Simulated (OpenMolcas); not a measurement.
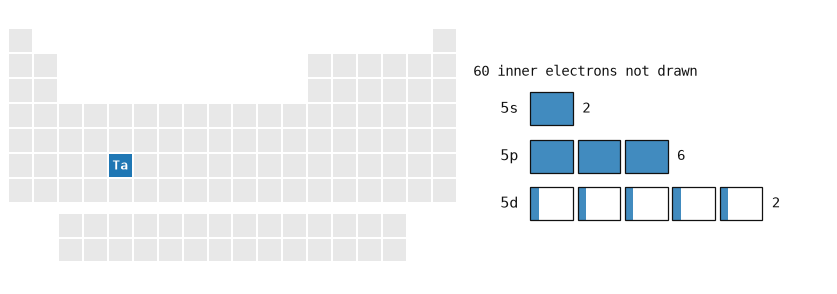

*Left, the place of tantalum in the periodic table; right, the outer shells of the leading configuration of the lowest level: a box for each of the 2l + 1 orbitals, shaded by the share of the shell that is filled, with the electron count at the right.*

**Multiconfigurational calculation for Ta³⁺ complex**

- system: Ta³⁺ with 6 ligands (F; octahedron, 1.986 Å), embedded in KMgF3 by model potentials and point charges, whose field is part of the energies.
- method: state-averaged CASSCF, active space 2 electrons in the shell 5d, basis ANO-RCC-VTZP on the metal and ANO-RCC-VDZP on the ligands, DKH2 scalar Hamiltonian, spin-orbit coupling by RASSI with atomic mean-field integrals (OpenMolcas)

## Input file
```
&GATEWAY
Basis set
Ta.ANO-RCC-VTZP.
Ta1 0.0 0.0 0.0 Angstrom
End of basis
Basis set
F.ANO-RCC-VDZP.
L1 1.986000 0.000000 0.000000 Angstrom
L2 0.000000 1.986000 0.000000 Angstrom
L3 0.000000 0.000000 1.986000 Angstrom
End of basis
Basis set
K.EMB-AIMP.Lopez-Moraza.0s.0s.ECP.KMgF3.
PseudoCharge
* 16 symmetry-unique lattice sites within 7.6 angstrom
End of basis
Basis set
Mg.EMB-AIMP.Lopez-Moraza.0s.0s.ECP.KMgF3.
PseudoCharge
* 13 symmetry-unique lattice sites within 7.6 angstrom
End of basis
Basis set
F.EMB-AIMP.Lopez-Moraza.0s.0s.ECP.KMgF3.
PseudoCharge
* 39 symmetry-unique lattice sites within 7.6 angstrom
End of basis
Symmetry
XYZ
AngMom=0.0 0.0 0.0
AMFI
RICD
XField
1521 Angstrom 0
* Evjen-weighted lattice charges
&SEWARD
&RASSCF
FileOrb=start.orb
Symmetry=1
Spin=3
nActEl=2 0 0
Inactive=30 34
Ras2=5 0
CIRoot=10 10 1
SDav=10
CIMx=300
Iter=150 100
PrWF=0.3
OrbListing=Nothing
MaxOrb=0
LevShft=1.0
>>> COPY $Project.JobIph JOB001
&RASSCF
FileOrb=start.orb
Symmetry=1
Spin=1
nActEl=2 0 0
Inactive=30 34
Ras2=5 0
CIRoot=15 15 1
SDav=15
CIMx=300
Iter=150 100
PrWF=0.3
OrbListing=Nothing
MaxOrb=0
LevShft=1.0
>>> COPY $Project.JobIph JOB002
&RASSI
NrOfJobIphs=2 10 15
1 2 3 4 5 6 7 8 9 10
1 2 3 4 5 6 7 8 9 10 11 12 13 14 15
IphNames
JOB001
JOB002
EJob
SpinOrbit
DIPRint=1.0
SOCoupling=1000.0
Subsets=2
Property=9
'ANGMOM' 1 'ANGMOM' 2 'ANGMOM' 3 'MLTPL  1' 1 'MLTPL  1' 2 'MLTPL  1' 3
'AMFI' 1 'AMFI' 2 'AMFI' 3
SOProperty=3
'ANGMOM' 1 'ANGMOM' 2 'ANGMOM' 3
```

The file start.orb holds starting orbitals from an earlier step. A driver script formed the levels outside the program, from RASSI's spin-orbit matrix and the active-space energies, averaged over the components of each term or state.

Hardware: 1 thread of Arm Neoverse V1, 24 GiB of memory available, shared host.

Launched with:
```bash
OMP_NUM_THREADS=1 MOLCAS_MEM=2457 MOLCAS_PROJECT=a pymolcas a.inp > a.log  # once for each step of the input, in one work folder
```

## Log (extracts)
```
--- SEWARD ---
Basis set label: TA.ANO-RCC...8S7P5D3F2G1H.

      Electronic valence basis set:
      ------------------
      Associated Effective Charge  73.000000 au
      Associated Actual Charge     73.000000 au
      Nuclear Model: Point charge

      Shell  nPrim  nBasis  Cartesian Spherical Contaminant
         s      24       8        X
         p      21       7        X
         d      15       5                 X
         f      11       3                 X
         g       4       2                 X
         h       2       1                 X
                  Relativistic Douglas-Kroll-Hess integrals:
                    - DKH order of Hamiltonian: 2
                    - DKH order of Properties : 0
                  Atomic mean-field integrals
--- RASSCF ---
Wave function specifications:
      -----------------------------

      Number of closed shell electrons         128
      Number of electrons in active shells       2
      Max number of holes in RAS1 space          0
      Max nr of electrons in RAS3 space          0
      Number of inactive orbitals               64
      Number of active orbitals                  5
      Number of secondary orbitals             119
      Spin quantum number                      1.0
      State symmetry                             1
Orbital specifications:
      -----------------------

      Symmetry species                           1   2
                                                ag  au
      Frozen orbitals                            0   0
      Inactive orbitals                         30  34
      Active orbitals                            5   0
      RAS1 orbitals                              0   0
      RAS2 orbitals                              5   0
      RAS3 orbitals                              0   0
      Secondary orbitals                        58  61
      Deleted orbitals                           0   0
      Number of basis functions                 93  95
      Number of CSFs                            10
      Number of root(s) required                10
      Iter CI   SX   CI       RASSCF       Energy    max ROT     max BLB   max BLB  Level Ln srch  Step   QN
          iter iter root      energy       change     param      element    value   shift minimum  type update
 Nr of preliminary CI iterations:   1
      Total energies have been shifted. Add               -16000.00 au
        1   1   15    0  -188.12339773    0.00E+00  -1.03E-01*  25  79 1 -2.86E-01*  0.67   0.00    SX    NO
        2   1   14    0  -188.83009997   -7.07E-01* -5.21E-02   30  33 1  1.35E-01*  0.76   0.00    SX    NO
        3   1   14    0  -188.90645349   -7.64E-02* -2.43E-02   30  33 1  5.98E-02*  0.79   0.00    SX    NO
        4   1   13    0  -188.92116495   -1.47E-02* -9.54E-03   13  38 2 -3.71E-02*  0.80   0.00    SX    NO
        5   1   13    0  -188.92470120   -3.54E-03* -1.09E-02   13  38 2  3.14E-02*  0.80   1.01    QN   YES
        6   1   11    0  -188.92636447   -1.66E-03*  1.90E-03   11  36 2  4.05E-03*  0.81   1.13    QN   YES
        7   1   10    0  -188.92641823   -5.38E-05* -1.12E-03   30  48 1  4.84E-04*  0.81   1.25    QN   YES
        8   1    9    0  -188.92642459   -6.36E-06* -3.09E-04   30  33 1 -3.16E-04*  0.81   1.23    QN   YES
        9   1    7    0  -188.92642512   -5.32E-07*  5.53E-05   30  33 1 -1.01E-04*  0.81   1.18    QN   YES
       10   1    7    0  -188.92642517   -4.51E-08*  2.23E-05   30  33 1 -3.00E-05   0.81   1.35    QN   YES
       11   1    6    0  -188.92642518   -7.90E-09   7.41E-06   13  38 2  1.01E-05   0.81   1.23    QN   YES
      Convergence after 11 iterations
       12   1    6    0  -188.92642518   -8.53E-10   7.41E-06   28  64 2  3.43E-06   0.81   1.23    QN   YES
      Natural orbitals and occupation numbers for root  1
      sym 1:   0.992690   0.007310  -0.000000   0.992690   0.007310
      Natural orbitals and occupation numbers for root  2
      sym 1:   0.992691   0.992691   0.007309   0.007309  -0.000000
      Natural orbitals and occupation numbers for root  3
      sym 1:   0.007310   0.992690   0.000000   0.992690   0.007310
::    RASSCF root number  1 Total energy: -16189.07753846
::    RASSCF root number  2 Total energy: -16189.07753846
::    RASSCF root number  3 Total energy: -16189.07753846
::    RASSCF root number  4 Total energy: -16188.90402952
::    RASSCF root number  5 Total energy: -16188.90402952
::    RASSCF root number  6 Total energy: -16188.90402952
::    RASSCF root number  7 Total energy: -16188.86573443
::    RASSCF root number  8 Total energy: -16188.86573443
::    RASSCF root number  9 Total energy: -16188.86573443
::    RASSCF root number 10 Total energy: -16188.72234455
--- RASSCF ---
Wave function specifications:
      -----------------------------

      Number of closed shell electrons         128
      Number of electrons in active shells       2
      Max number of holes in RAS1 space          0
      Max nr of electrons in RAS3 space          0
      Number of inactive orbitals               64
      Number of active orbitals                  5
      Number of secondary orbitals             119
      Spin quantum number                      0.0
      State symmetry                             1
Orbital specifications:
      -----------------------

      Symmetry species                           1   2
                                                ag  au
      Frozen orbitals                            0   0
      Inactive orbitals                         30  34
      Active orbitals                            5   0
      RAS1 orbitals                              0   0
      RAS2 orbitals                              5   0
      RAS3 orbitals                              0   0
      Secondary orbitals                        58  61
      Deleted orbitals                           0   0
      Number of basis functions                 93  95
      Number of CSFs                            15
      Number of root(s) required                15
      Iter CI   SX   CI       RASSCF       Energy    max ROT     max BLB   max BLB  Level Ln srch  Step   QN
          iter iter root      energy       change     param      element    value   shift minimum  type update
 Nr of preliminary CI iterations:   1
      Total energies have been shifted. Add               -16000.00 au
        1   1   11    0  -188.87972977    0.00E+00  -6.80E-03   34  49 1 -3.74E-03*  0.78   0.00    SX    NO
        2   1   11    0  -188.88001041   -2.81E-04*  3.10E-03   27  34 1 -2.19E-03*  0.78   0.00    SX    NO
        3   1   10    0  -188.88008263   -7.22E-05*  1.56E-03   27  34 1 -1.32E-03*  0.78   0.00    SX    NO
        4   1   10    0  -188.88010503   -2.24E-05*  8.39E-04   27  34 1 -8.23E-04*  0.78   0.00    SX    NO
        5   1    9    0  -188.88011253   -7.50E-06*  8.96E-04   27  34 1 -4.75E-04*  0.78   2.07    LS   YES
        6   1   10    0  -188.88011520   -2.68E-06*  6.11E-04   21  40 2 -1.47E-03*  0.78   0.99    QN   YES
        7   1    9    0  -188.88011621   -1.01E-06*  2.47E-04   21  40 2  8.52E-04*  0.78   0.65    QN   YES
        8   1    7    0  -188.88011672   -5.04E-07* -6.50E-05   34  49 1  3.60E-05   0.78   1.06    QN   YES
        9   1    7    0  -188.88011674   -2.16E-08* -9.74E-05   24  35 1 -2.01E-05   0.78   2.50    LS   YES
       10   1    7    0  -188.88011674   -1.65E-09   4.82E-05   21  40 2 -6.72E-05   0.78   0.54    QN   YES
      Convergence after 10 iterations
       11   1    7    0  -188.88011674   -5.74E-09   4.82E-05   22  36 2 -4.55E-06   0.78   0.54    QN   YES
      Natural orbitals and occupation numbers for root  1
      sym 1:   0.434186   0.241247   0.000922   1.322723   0.000922
      Natural orbitals and occupation numbers for root  2
      sym 1:   1.090858   0.897918   0.000922   0.009381   0.000922
      Natural orbitals and occupation numbers for root  3
      sym 1:   0.001707   0.961201   0.005852   1.031240   0.000000
::    RASSCF root number  1 Total energy: -16189.03503921
::    RASSCF root number  2 Total energy: -16189.03503921
::    RASSCF root number  3 Total energy: -16189.03365367
::    RASSCF root number  4 Total energy: -16189.03365367
::    RASSCF root number  5 Total energy: -16189.03365367
::    RASSCF root number  6 Total energy: -16188.97634252
::    RASSCF root number  7 Total energy: -16188.85462236
::    RASSCF root number  8 Total energy: -16188.85462236
::    RASSCF root number  9 Total energy: -16188.85462236
::    RASSCF root number 10 Total energy: -16188.84450920
::    RASSCF root number 11 Total energy: -16188.84450920
::    RASSCF root number 12 Total energy: -16188.84450920
::    RASSCF root number 13 Total energy: -16188.67085194
::    RASSCF root number 14 Total energy: -16188.67085194
::    RASSCF root number 15 Total energy: -16188.61527067
--- RASSI ---
SPIN-FREE ENERGIES:
  (Shifted by EMIN (a.u.) =     -16189.0775384584)

 SF State       Relative EMIN(au)   Rel lowest level(eV)    D:o, cm**(-1)

     1             0.0000000000        0.0000000000              0.0000
     2             0.0000000000        0.0000000000              0.0000
     3             0.0000000008        0.0000000223              0.0002
    11             0.0424992474        1.1564634363           9327.5067
    12             0.0424992474        1.1564634363           9327.5067
    13             0.0438847890        1.1941659433           9631.5979
    14             0.0438847890        1.1941659433           9631.5979
    15             0.0438847890        1.1941659433           9631.5979
    16             0.1011959347        2.7536816664          22209.9405
     4             0.1735089375        4.7214187168          38080.8101
     5             0.1735089375        4.7214187168          38080.8101
     6             0.1735089375        4.7214187168          38080.8101
     7             0.2118040298        5.7634812628          46485.6114
     8             0.2118040298        5.7634812628          46485.6114
     9             0.2118040304        5.7634812785          46485.6115
    17             0.2229161009        6.0658561225          48924.4291
    18             0.2229161009        6.0658561225          48924.4291
    19             0.2229161009        6.0658561225          48924.4291
    20             0.2330292568        6.3410491140          51144.0102
    21             0.2330292568        6.3410491140          51144.0102
    22             0.2330292568        6.3410491140          51144.0102
    10             0.3551939111        9.6653187075          77956.0527
    23             0.4066865199       11.0665039752          89257.3740
    24             0.4066865199       11.0665039752          89257.3740
    25             0.4622677900       12.5789473824         101456.0528
     Dipole printing threshold changed to   1.00000000E+00
Eigenvalues of complex Hamiltonian:
   -----------------------------------
  (Shifted by EMIN (a.u.) =     -16189.0775384584)

 SO State       Relative EMIN(au)   Rel lowest level(eV)    D:o, cm**(-1)

     1            -0.0089042167        0.0000000000              0.0000
     2            -0.0089042162        0.0000000140              0.0001
     3            -0.0081696236        0.0199892977            161.2246
     4            -0.0081696232        0.0199893083            161.2246
     5            -0.0081696232        0.0199893081            161.2246
     6             0.0048561379        0.3744383232           3020.0487
     7             0.0048561383        0.3744383348           3020.0488
     8             0.0048561383        0.3744383345           3020.0488
     9             0.0091672938        0.4917508513           3966.2381
    10             0.0426746795        1.4035332668          11320.2592
    11             0.0426746795        1.4035332664          11320.2592
    12             0.0432479866        1.4191337465          11446.0856
    13             0.0432479866        1.4191337469          11446.0856
    14             0.0432479866        1.4191337466          11446.0856
    15             0.1013729173        3.0007936872          24203.0333
    16             0.1686202117        4.8306857905          38962.1085
    17             0.1711856095        4.9004938207          39525.1482
    18             0.1711856095        4.9004938189          39525.1482
    19             0.1711856095        4.9004938199          39525.1482
    20             0.1754676783        5.0170148472          40464.9537
    21             0.1754676783        5.0170148485          40464.9537
    22             0.1754676782        5.0170148464          40464.9537
    23             0.1758139363        5.0264370082          40540.9485
    24             0.1758139362        5.0264370063          40540.9485
    25             0.2057134520        5.8400442785          47103.1337
    26             0.2084946943        5.9157257358          47713.5458
    27             0.2084946945        5.9157257419          47713.5459
    28             0.2084946945        5.9157257427          47713.5459
    29             0.2115785694        5.9996422535          48390.3782
    30             0.2115785696        5.9996422586          48390.3782
    31             0.2115785697        5.9996422600          48390.3783
    32             0.2166678050        6.1381274087          49507.3363
    33             0.2166678054        6.1381274202          49507.3364
    34             0.2272691145        6.4266037352          51834.0548
    35             0.2272691144        6.4266037329          51834.0548
    36             0.2272691145        6.4266037365          51834.0548
    37             0.2344124396        6.6209835135          53401.8334
    38             0.2344124396        6.6209835137          53401.8334
    39             0.2344124396        6.6209835134          53401.8334
    40             0.3573073862        9.9651253751          80374.1566
    41             0.3573073862        9.9651253752          80374.1566
Weights of the five most important spin-orbit-free states for each spin-orbit state.

 SO State  Total energy (au)           Spin-free states, spin, and weights
 -------------------------------------------------------------------------------------------------------
    1        -0.008904       2 1.0  0.4869    1 1.0  0.4756   11 0.0  0.0230    5 1.0  0.0056   12 0.0  0.0048
    2        -0.008904       3 1.0  0.6416    1 1.0  0.1661    2 1.0  0.1548   12 0.0  0.0230   11 0.0  0.0048
    3        -0.008170       1 1.0  0.4857    2 1.0  0.4857   15 0.0  0.0167   14 0.0  0.0041   19 0.0  0.0027
    4        -0.008170       3 1.0  0.4857    1 1.0  0.4843   14 0.0  0.0165   15 0.0  0.0043   17 0.0  0.0023
    5        -0.008170       3 1.0  0.4857    2 1.0  0.4843   13 0.0  0.0206   18 0.0  0.0023    5 1.0  0.0022
    6         0.004856       1 1.0  0.4977    2 1.0  0.4977    4 1.0  0.0015    6 1.0  0.0015   20 0.0  0.0011
    7         0.004856       3 1.0  0.4977    2 1.0  0.4884    1 1.0  0.0093    5 1.0  0.0015    6 1.0  0.0015
    8         0.004856       3 1.0  0.4977    1 1.0  0.4884    2 1.0  0.0093    5 1.0  0.0015    4 1.0  0.0015
    9         0.009167       3 1.0  0.3254    2 1.0  0.3254    1 1.0  0.3254   16 0.0  0.0204    8 1.0  0.0011
   10         0.042675      12 0.0  0.9011   11 0.0  0.0638    3 1.0  0.0183    1 1.0  0.0079    7 1.0  0.0042
   11         0.042675      11 0.0  0.9011   12 0.0  0.0638    2 1.0  0.0168    1 1.0  0.0110    8 1.0  0.0038
   12         0.043248      15 0.0  0.8349   14 0.0  0.1296    2 1.0  0.0111    1 1.0  0.0110    6 1.0  0.0041
```

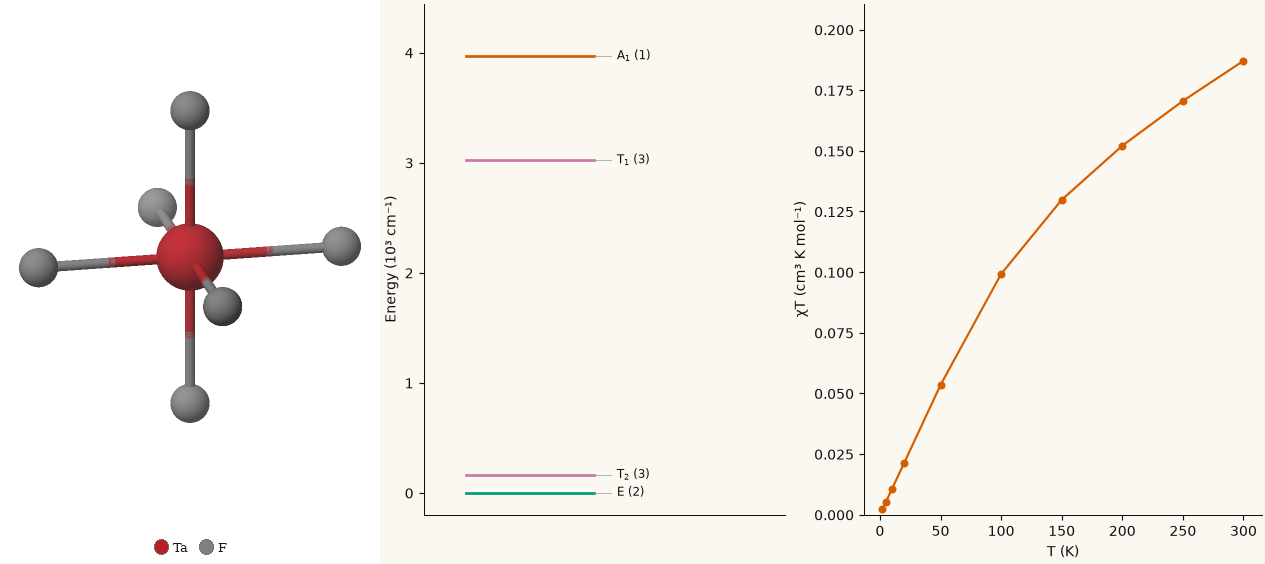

*Ta³⁺ (5d²) as a dopant in KMgF₃, a cluster with its 6 nearest F⁻ at 1.986 Å (octahedron) embedded in model potentials and point charges; the geometry was set, not optimised, and its levels and susceptibility. Labels give the representation in O, Td, D4 or D3 as the site allows (double group for half-integer spin) where it could be assigned and, in brackets, the degeneracy; spin-free states, where drawn, share the zero of the spin-orbit levels. Powder susceptibility by Van Vleck's formula.*

The ground level is E, doubly degenerate, 97 % from states of spin multiplicity 3. Its principal g values are all close to zero. The next level lies at 161 cm⁻¹ (T₂). χT is close to 0 cm³ K mol⁻¹ at 2 K and 0.187 at 300 K, an effective moment of 1.22 μB. The active orbitals hold 80 to 89 % metal character (Löwdin), and the Mulliken charge of the metal is +2.22.

## Summary

| quantity | value |
| --- | --- |
| outcome | converged |
| energy of the lowest spin-free term | −16189.07754 hartree |
| energy of the lowest spin-orbit level | −16189.08644 hartree |
| largest spread among components of a term | 0.0 cm⁻¹ |
| wall time | 47 s |
| peak memory | 0.65 GiB |

## Notes

Without dynamic correlation the splittings between terms come out too large, often by 20 to 50 %. Limits: covalent bonds, ligand orbitals missing from the active space; the geometry is set by hand, with no relaxation.
